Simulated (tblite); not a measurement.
## Geometry relaxation, with input and output: C$_{5}$H$_{13}$AlO (part 1 of 4)

C$_{5}$H$_{13}$AlO, computed with GFN2-xTB geometry optimisation, gas phase (tblite 0.8.0).

It belongs to a series of runs on one base structure; here: H on Al replaced by CH3.

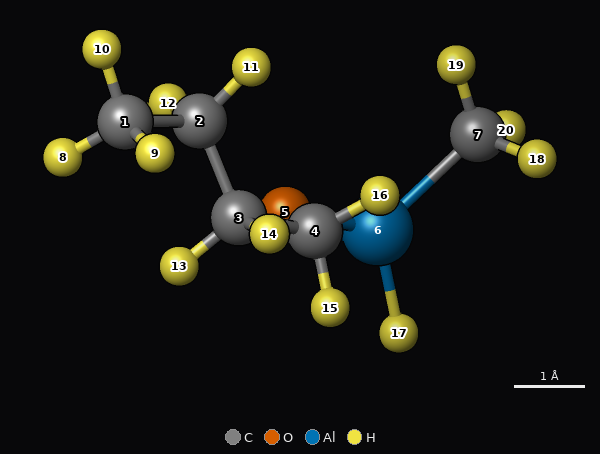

**Figure 1.** The starting structure (ball-and-stick view, seen at a tilt; atoms are numbered from 1 in the order of the input). Sticks mark near contacts. Bond lengths as drawn: Al–C 2.00 Å, Al–H 1.60 Å, Al–O 1.83 Å, C–C 1.51 to 1.52 Å, C–H 1.10 to 1.13 Å and C–O 1.39 Å.

## Input
```
{"job": {"kind": "relax", "xc": "GFN2-xTB", "basis": "xTB"}, "charge": 0, "multiplicity": 1}
C     -3.270100     0.654600    -0.411100
C     -1.753000     0.709500    -0.367200
C     -1.298500    -0.633000     0.142800
C      0.200500    -0.778900     0.255800
O      0.847900    -0.612100    -0.957900
Al     2.662400    -0.801600    -0.811100
C      3.730000     0.678500    -0.001800
H     -3.591500     0.050100    -1.274400
H     -3.624200     0.283400     0.563500
H     -3.712400     1.682300    -0.577500
H     -1.462800     1.559000     0.290800
H     -1.355100     0.883100    -1.385900
H     -1.773100    -1.409000    -0.499800
H     -1.717200    -0.782900     1.168900
H      0.353600    -1.858500     0.551000
H      0.628800    -0.172500     1.081900
H      3.254700    -2.283800    -0.768700
H      3.865900     0.433900     1.085000
H      3.248400     1.671600    -0.088900
H      4.760500     0.736800    -0.408300
```

The first line tells a small driver script what to run in tblite; the rest is the geometry in Å.

Machine: 1 CPU thread, shared host.

Command:
```bash
OMP_NUM_THREADS=1 python <driver script> task.json out
```

## Output
```
step      E/eV     max force
  0    -611.79018    2.817
  1    -612.05723    1.637
  2    -612.17134    0.704
  3    -612.20657    0.615
  4    -612.25109    0.365
  5    -612.26117    0.316
  6    -612.27856    0.267
  7    -612.28941    0.283
  8    -612.30516    0.246
  9    -612.31808    0.255
 10    -612.33397    0.290
 11    -612.35460    0.357
 12    -612.38690    0.434
 13    -612.43583    0.485
 14    -612.49157    0.602
 15    -612.54240    0.574
 16    -612.60124    0.441
 17    -612.64271    0.478
 18    -612.69069    0.427
 19    -612.72903    0.421
 20    -612.75589    0.372
 21    -612.76556    0.585
 22    -612.78957    0.345
 23    -612.80512    0.237
 24    -612.82427    0.248
 25    -612.83676    0.244
 26    -612.84556    0.220
 27    -612.85392    0.227
 28    -612.86477    0.234
 29    -612.87539    0.296
 30    -612.88708    0.274
 31    -612.89861    0.229
 32    -612.91055    0.246
 33    -612.92250    0.249
 34    -612.93297    0.204
 35    -612.94068    0.165
 36    -612.94663    0.146
 37    -612.95165    0.167
 38    -612.95621    0.143
 39    -612.96050    0.141
 40    -612.96476    0.137
 41    -612.96917    0.177
 42    -612.97343    0.183
 43    -612.97750    0.206
 44    -612.98106    0.159
 45    -612.98492    0.179
 46    -612.98708    0.130
 47    -612.98915    0.081
 48    -612.99070    0.077
 49    -612.99216    0.096
 50    -612.99370    0.104
 51    -612.99574    0.097
 52    -612.99831    0.097
 53    -613.00104    0.099
 54    -613.00334    0.105
 55    -613.00528    0.110
 56    -613.00730    0.120
 57    -613.00977    0.111
 58    -613.01255    0.110
 59    -613.01514    0.122
 60    -613.01742    0.107
 61    -613.01953    0.082
 62    -613.02151    0.092
 63    -613.02330    0.091
 64    -613.02488    0.096
 65    -613.02646    0.081
 66    -613.02822    0.103
 67    -613.03019    0.080
 68    -613.03209    0.102
 69    -613.03391    0.119
 70    -613.03590    0.103
 71    -613.03870    0.116
 72    -613.04176    0.086
 73    -613.04380    0.084
 74    -613.04467    0.057
 75    -613.04536    0.060
 76    -613.04593    0.057
 77    -613.04708    0.068
 78    -613.04795    0.077
 79    -613.04903    0.071
 80    -613.04987    0.078
 81    -613.05080    0.074
 82    -613.05174    0.061
 83    -613.05292    0.094
 84    -613.05430    0.106
 85    -613.05581    0.099
 86    -613.05726    0.087
 87    -613.05856    0.075
 88    -613.05980    0.075
 89    -613.06094    0.076
 90    -613.06193    0.086
 91    -613.06280    0.064
 92    -613.06393    0.068
 93    -613.06518    0.074
 94    -613.06679    0.074
 95    -613.06810    0.076
 96    -613.06914    0.060
 97    -613.07010    0.056
 98    -613.07108    0.051
 99    -613.07192    0.055
100    -613.07258    0.045
101    -613.07310    0.051
102    -613.07357    0.047
103    -613.07404    0.043
104    -613.07467    0.057
105    -613.07519    0.057
106    -613.07583    0.048
107    -613.07634    0.052
108    -613.07676    0.049
109    -613.07710    0.038
110    -613.07738    0.039
111    -613.07759    0.036
112    -613.07776    0.027
113    -613.07794    0.028
114    -613.07813    0.031
115    -613.07831    0.028
116    -613.07845    0.028
117    -613.07856    0.023
118    -613.07865    0.020
119    -613.07872    0.018
120    -613.07878    0.016
121    -613.07883    0.018
122    -613.07888    0.019
123    -613.07894    0.021
124    -613.07904    0.023
125    -613.07918    0.027
126    -613.07931    0.024
127    -613.07942    0.023
128    -613.07951    0.022
129    -613.07960    0.022
130    -613.07970    0.026
131    -613.07977    0.019
132    -613.07981    0.018
133    -613.07984    0.013
134    -613.07988    0.018
135    -613.07992    0.017
136    -613.07997    0.021
137    -613.08004    0.026
138    -613.08013    0.024
139    -613.08026    0.027
140    -613.08044    0.029
141    -613.08063    0.033
142    -613.08085    0.034
143    -613.08106    0.032
144    -613.08126    0.033
145    -613.08141    0.028
146    -613.08154    0.026
147    -613.08165    0.027
148    -613.08175    0.040
149    -613.08186    0.030
150    -613.08199    0.022
151    -613.08208    0.021
152    -613.08221    0.023
153    -613.08235    0.021
154    -613.08244    0.016
155    -613.08249    0.014
156    -613.08251    0.013
157    -613.08253    0.010
```

## Trajectory as extended XYZ (Å, eV, eV/Å), 41 of the 158 frames kept, from step=0 to step=157
```
20
Properties=species:S:1:pos:R:3:forces:R:3 step=0 energy=-611.79018
C    -3.2701    0.6546   -0.4111   -0.7420   1.2590  -0.4460
C    -1.7530    0.7095   -0.3672   -0.2350   0.8570  -0.3290
C    -1.2985   -0.6330    0.1428   -0.6610  -0.1850   0.7310
C     0.2005   -0.7789    0.2558   -0.1040  -1.9150   0.7250
O     0.8479   -0.6121   -0.9579    2.7780   0.1640  -0.4400
Al    2.6624   -0.8016   -0.8111   -1.7600  -0.1160   0.1670
C     3.7300    0.6785   -0.0018    0.4000  -0.0930   0.2560
H    -3.5915    0.0501   -1.2744   -0.0760  -0.0150   0.7070
H    -3.6242    0.2834    0.5635   -0.1750   0.0210  -0.6770
H    -3.7124    1.6823   -0.5775    0.4390  -1.0010   0.2340
H    -1.4628    1.5590    0.2908    0.1580  -0.6420  -0.3380
H    -1.3551    0.8831   -1.3859   -0.0520   0.0130   0.5540
H    -1.7731   -1.4090   -0.4998    0.6670   0.3390   0.2770
H    -1.7172   -0.7829    1.1689    0.2600   0.0270  -0.5590
H     0.3536   -1.8585    0.5510    0.0590   0.6260   0.2590
H     0.6288   -0.1725    1.0819   -0.2540   0.0460  -0.4290
H     3.2547   -2.2838   -0.7687   -0.3300   0.5120  -0.2530
H     3.8659    0.4339    1.0850   -0.1600   0.3390  -0.7510
H     3.2484    1.6716   -0.0889    0.2870  -0.3480   0.1430
H     4.7605    0.7368   -0.4083   -0.4990   0.1090   0.1700
20
Properties=species:S:1:pos:R:3:forces:R:3 step=4 energy=-612.25109
C    -3.2850    0.6894   -0.4258   -0.1030   0.1670  -0.0510
C    -1.7710    0.7236   -0.3726    0.1870   0.0380   0.0040
C    -1.3027   -0.6246    0.1490   -0.0210  -0.2060   0.0390
C     0.2008   -0.8303    0.2592   -0.0260  -0.2530   0.2620
O     0.9598   -0.6213   -0.9186   -0.0390  -0.0990   0.0000
Al    2.6201   -0.8042   -0.7883    0.2900   0.0650   0.0170
C     3.7253    0.6580   -0.0129    0.1300   0.0870   0.0580
H    -3.6097    0.0426   -1.2318   -0.1430  -0.0720  -0.0690
H    -3.6506    0.2893    0.5128   -0.2290   0.0110   0.0890
H    -3.7115    1.6763   -0.5731   -0.0080   0.0620  -0.0630
H    -1.4398    1.5305    0.2808    0.0950  -0.0110   0.0690
H    -1.3508    0.8908   -1.3625    0.0330   0.0680  -0.0570
H    -1.7303   -1.3966   -0.4898    0.0580  -0.1010  -0.1320
H    -1.7105   -0.7833    1.1567    0.0890   0.0190  -0.1120
H     0.3686   -1.8668    0.5855   -0.0380   0.0680   0.1260
H     0.6015   -0.1804    1.0417   -0.0400   0.1130   0.1460
H     3.2143   -2.2321   -0.7958   -0.1520   0.0480  -0.1890
H     3.8572    0.4555    1.0561   -0.0300  -0.0010  -0.0150
H     3.2694    1.6505   -0.0776   -0.0440   0.0350  -0.0380
H     4.7397    0.7439   -0.4058   -0.0090  -0.0370  -0.0840
20
Properties=species:S:1:pos:R:3:forces:R:3 step=8 energy=-612.30516
C    -3.2963    0.7058   -0.4316    0.0850  -0.1140   0.0440
C    -1.7601    0.7191   -0.3723   -0.1870  -0.0930  -0.0100
C    -1.2976   -0.6487    0.1371    0.0030   0.0960  -0.0860
C     0.2037   -0.8560    0.2949   -0.0050   0.2080  -0.0720
O     0.9833   -0.6590   -0.8768    0.0100  -0.0860   0.1890
Al    2.6537   -0.7836   -0.7807   -0.2210  -0.0170  -0.1020
C     3.7425    0.6735   -0.0113   -0.0120   0.0350  -0.0380
H    -3.6425    0.0392   -1.2252    0.0940   0.1850   0.0200
H    -3.7052    0.3082    0.5014    0.0960   0.1800  -0.0510
H    -3.7145    1.6987   -0.5913    0.1170  -0.0770  -0.0630
H    -1.4092    1.5152    0.2945   -0.0710  -0.1610  -0.0350
H    -1.3414    0.9084   -1.3646   -0.0600  -0.0280   0.0880
H    -1.7049   -1.4198   -0.5192    0.0230  -0.0040  -0.0040
H    -1.7016   -0.7874    1.1420   -0.1520  -0.1410  -0.0140
H     0.3703   -1.8809    0.6402   -0.0190   0.0150   0.1610
H     0.5775   -0.1663    1.0620   -0.0530  -0.0690   0.1010
H     3.1710   -2.2153   -0.8564    0.0940  -0.1420  -0.1770
H     3.8536    0.4626    1.0550    0.1120   0.0480   0.0540
H     3.2674    1.6552   -0.0842    0.0300   0.0870  -0.0370
H     4.7453    0.7418   -0.4263    0.1170   0.0790   0.0320
20
Properties=species:S:1:pos:R:3:forces:R:3 step=12 energy=-612.38690
C    -3.2986    0.7197   -0.4352   -0.0970   0.2090  -0.1120
C    -1.7767    0.6840   -0.3731    0.2660   0.0250   0.0580
C    -1.3018   -0.6831    0.1078   -0.1260  -0.2130   0.2470
C     0.1906   -0.8611    0.3682   -0.2020  -0.2400   0.2410
O     1.0134   -0.7442   -0.7582    0.0280   0.2120   0.0390
Al    2.6696   -0.7647   -0.8076    0.3380  -0.2710   0.0270
C     3.7774    0.7125   -0.0179   -0.0540  -0.2090  -0.1370
H    -3.6682    0.0835   -1.2274    0.0200  -0.2670  -0.1550
H    -3.7657    0.3986    0.4901    0.1560  -0.0730   0.1670
H    -3.6703    1.7154   -0.6481    0.1050   0.2450  -0.0140
H    -1.3899    1.4364    0.3144   -0.1400   0.1100   0.1500
H    -1.3509    0.9250   -1.3473   -0.0510  -0.1400  -0.1130
H    -1.6527   -1.4615   -0.5754    0.0590   0.0730   0.0250
H    -1.7434   -0.8496    1.0952   -0.2620  -0.1610  -0.0960
H     0.3522   -1.8709    0.7880   -0.1780   0.1930  -0.0190
H     0.5186   -0.1556    1.1442   -0.0760   0.0840  -0.0940
H     3.1350   -2.2321   -1.0342    0.1220   0.2800  -0.1530
H     3.8896    0.4975    1.0574    0.0420   0.1570  -0.2620
H     3.2804    1.6915   -0.1101    0.2160  -0.1490   0.0370
H     4.7863    0.7695   -0.4436   -0.1670   0.1360   0.1620
20
Properties=species:S:1:pos:R:3:forces:R:3 step=16 energy=-612.60124
C    -3.3104    0.7852   -0.4700    0.1870  -0.1360  -0.0320
C    -1.7866    0.6109   -0.3552   -0.0230   0.0620   0.0630
C    -1.3331   -0.7874    0.0931    0.0020   0.1290  -0.1320
C     0.1278   -0.9031    0.5526    0.0150   0.2690   0.1200
O     1.1254   -0.8733   -0.4337   -0.0150   0.0610   0.1100
Al    2.7308   -0.8058   -0.8412   -0.1370   0.2240   0.3320
C     3.8293    0.7306   -0.0833    0.1870   0.0750   0.0140
H    -3.7094    0.1220   -1.2401    0.0480   0.0090   0.1490
H    -3.8318    0.5880    0.4673    0.1620  -0.0680  -0.0560
H    -3.5383    1.8087   -0.7693    0.0550  -0.0670   0.0470
H    -1.3887    1.2930    0.3932   -0.0920   0.3090   0.0460
H    -1.3772    0.9090   -1.3227    0.2620  -0.2660   0.0580
H    -1.5130   -1.5248   -0.6820   -0.0900  -0.1060  -0.1590
H    -1.9248   -1.0431    0.9731   -0.1150  -0.1360  -0.0200
H     0.2639   -1.8285    1.1114   -0.2090  -0.3520  -0.0270
H     0.3527   -0.1126    1.2713   -0.1460   0.2990   0.0490
H     3.0928   -2.1628   -1.4678    0.1890   0.2530  -0.1200
H     3.9743    0.6118    0.9951   -0.2030  -0.3250   0.1420
H     3.3680    1.7217   -0.1595   -0.3100  -0.0900  -0.2410
H     4.8433    0.8710   -0.4451    0.2340  -0.1450  -0.3450
20
Properties=species:S:1:pos:R:3:forces:R:3 step=20 energy=-612.75589
C    -3.2804    0.7910   -0.4844    0.0300  -0.0570   0.0570
C    -1.7733    0.6102   -0.3354    0.1080  -0.1100  -0.0770
C    -1.3528   -0.8044    0.0935    0.0060   0.0600   0.0190
C     0.0954   -0.8910    0.6218   -0.2020  -0.0940  -0.0220
O     1.1439   -0.8597   -0.3191   -0.1810  -0.0530   0.1760
Al    2.7304   -0.8003   -0.7784    0.0970   0.1780  -0.1980
C     3.8710    0.7264   -0.1079   -0.0840  -0.0690  -0.0140
H    -3.6970    0.1097   -1.2228    0.0590   0.0460  -0.0540
H    -3.7816    0.6038    0.4586   -0.0680  -0.0240   0.1400
H    -3.4879    1.8189   -0.7809   -0.0620  -0.1150  -0.0520
H    -1.4266    1.3346    0.4169    0.0750  -0.1970  -0.2620
H    -1.3215    0.8333   -1.3043    0.2080   0.1180   0.1450
H    -1.4938   -1.5293   -0.7170    0.0720   0.2290   0.0160
H    -2.0031   -1.1241    0.9201    0.1500   0.0740  -0.0870
H     0.1794   -1.8515    1.1575    0.0200   0.3110   0.0890
H     0.2737   -0.0440    1.2961   -0.1880  -0.2530   0.1970
H     3.1410   -2.0455   -1.5864   -0.0060   0.1550   0.0320
H     3.9539    0.5792    0.9797    0.1010   0.0180  -0.0950
H     3.3418    1.6832   -0.2207   -0.0010  -0.1030  -0.0690
H     4.8822    0.8703   -0.4997   -0.1330  -0.1130   0.0590
20
Properties=species:S:1:pos:R:3:forces:R:3 step=24 energy=-612.82427
C    -3.2717    0.7936   -0.4848    0.0570  -0.1280  -0.0540
C    -1.7642    0.5895   -0.3384    0.0340   0.0780  -0.0470
C    -1.3505   -0.8199    0.0863    0.0490   0.0960  -0.1100
C     0.0671   -0.9022    0.6652    0.1050   0.1040   0.0640
O     1.1650   -0.8825   -0.2172   -0.1140   0.0560  -0.0320
Al    2.7198   -0.7817   -0.7832   -0.1200   0.0710  -0.0070
C     3.8781    0.7180   -0.1260   -0.0960  -0.0490  -0.0310
H    -3.6985    0.1166   -1.2198    0.0450  -0.0510  -0.0530
H    -3.7919    0.6329    0.4573    0.0970  -0.0340   0.0400
H    -3.4681    1.8131   -0.8065   -0.0220   0.0130  -0.0210
H    -1.4120    1.3033    0.4045    0.1130   0.0560   0.1240
H    -1.2708    0.8311   -1.2793    0.0150   0.0450  -0.0850
H    -1.4522   -1.5100   -0.7439    0.0170  -0.1150  -0.2190
H    -2.0189   -1.1585    0.8759   -0.0830  -0.0250   0.1270
H     0.1458   -1.8254    1.2389   -0.0350  -0.1670   0.1450
H     0.1952   -0.0574    1.3445   -0.0360   0.0410   0.2200
H     3.1282   -1.9596   -1.6694   -0.0500   0.0340  -0.0310
H     3.9697    0.5850    0.9580    0.0510   0.0190   0.0370
H     3.3406    1.6636   -0.2567   -0.0120   0.0450  -0.0220
H     4.8842    0.8612   -0.5180   -0.0170  -0.0870  -0.0450
20
Properties=species:S:1:pos:R:3:forces:R:3 step=27 energy=-612.85392
C    -3.2568    0.7887   -0.4934    0.1110   0.0350  -0.0380
C    -1.7455    0.5846   -0.3412    0.0380   0.0250   0.0270
C    -1.3456   -0.8354    0.0742   -0.0130   0.0330   0.0000
C     0.0502   -0.9051    0.7203   -0.1350  -0.0380   0.0820
O     1.1701   -0.8855   -0.1297   -0.0910   0.0970   0.0110
Al    2.6921   -0.7661   -0.7786   -0.1070   0.0230   0.0530
C     3.8791    0.7064   -0.1448   -0.0420   0.0350   0.0270
H    -3.6922    0.1095   -1.2239    0.1020  -0.0430   0.0340
H    -3.7768    0.6505    0.4583    0.1770  -0.0590  -0.1290
H    -3.4481    1.8080   -0.8288   -0.0080  -0.0560   0.0080
H    -1.3929    1.2931    0.4136    0.0150  -0.0420   0.0270
H    -1.2229    0.8253   -1.2706   -0.1480   0.0570  -0.0260
H    -1.4135   -1.5034   -0.7877    0.0880  -0.0010   0.0780
H    -2.0439   -1.1947    0.8393    0.0320   0.0430  -0.1120
H     0.1011   -1.8213    1.3189    0.0350  -0.0810  -0.0260
H     0.1215   -0.0557    1.4090    0.0920  -0.0060   0.0510
H     3.1141   -1.8648   -1.7474   -0.1320  -0.0740  -0.0610
H     3.9844    0.5882    0.9404    0.0060   0.0700   0.0080
H     3.3362    1.6474   -0.2948    0.0620   0.0650   0.0520
H     4.8842    0.8410   -0.5459   -0.0830  -0.0840  -0.0650
```

Run time: the GFN2-xTB geometry optimisation behind this (20 atoms in its input) needed 1.8 s on one thread of Arm Neoverse N1, with a peak memory of 0.18 GiB. The machine was shared, so the time is rough.
